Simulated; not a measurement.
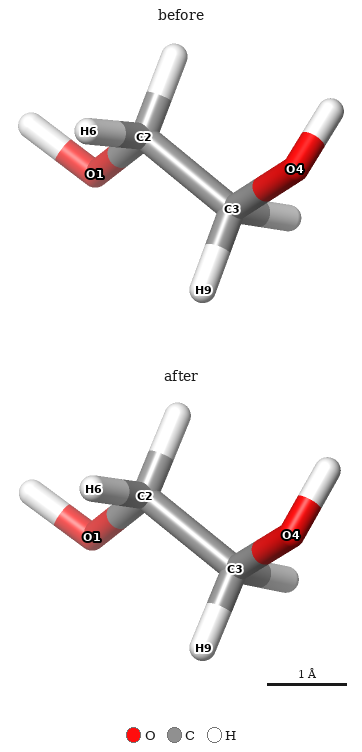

The structure of C$_{2}$H$_{6}$O$_{2}$ (coarse preliminary run) before (top) and after (bottom) a relaxation, at one scale.

Style: stick. Shown at a tilt.

The start comes from a force field.

Computed with RKS PBE-D4/def2-SVP. Settings: force threshold 0.03 eV/Å; at most 200 steps.

> Describe what moved and what it gained.

After 4 accepted moves (5 points after the start) the energy has fallen by 9.99 kcal/mol. The largest force component goes from 3 to 0.016 eV/Å. The line search rejected the trial step at point 3 of the run, counted from 0. The largest moves after the best rigid fit, 0.096 Å, are those of H atoms. By element the largest moves are H 0.096 Å, O 0.086 Å, C 0.050 Å. Some distances before and after: C–O 1.528 → 1.414 Å, H–O 1.038 → 0.973 Å, C–H 1.071 → 1.118 Å, H–O 0.929 → 0.975 Å. Bond angles that change, for instance: O–C–H 105.2° → 113.2°, C–C–H 114.0° → 108.7°, C–O–H 103.1° → 107.4°.

Time and hardware: the run behind this (10 atoms in its input) took 7.5 s of wall time on 2 threads (processor not recorded). The program was a development build.
